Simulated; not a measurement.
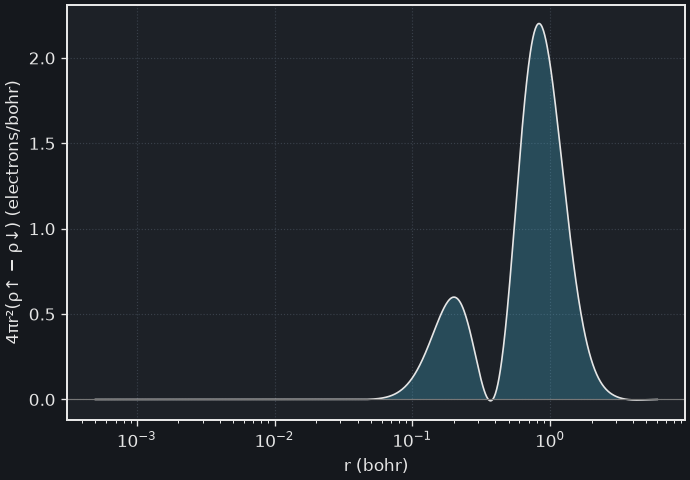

The neutral fermium atom in the configuration [Rn] 5f12 7s2 (high spin). It sits in a hard spherical wall of radius 6 bohr. Theory: scalar-relativistic Kohn-Sham, PBEsol, spin-polarised, spherical densities, finite nucleus (computed with the in-house radial solver).

The plot shows the radial spin density.

Read the plot.

Answer. The curve integrates to 2 unpaired electrons, held by 5f (+2). Its largest value, 2.20 electrons/bohr, lies near r = 0.83 bohr. Regions of the opposite sign hold 0.0041 electrons in all, from the polarisation of filled shells.

Timing: the run behind this took 0.34 s of wall time on one thread (processor not recorded).
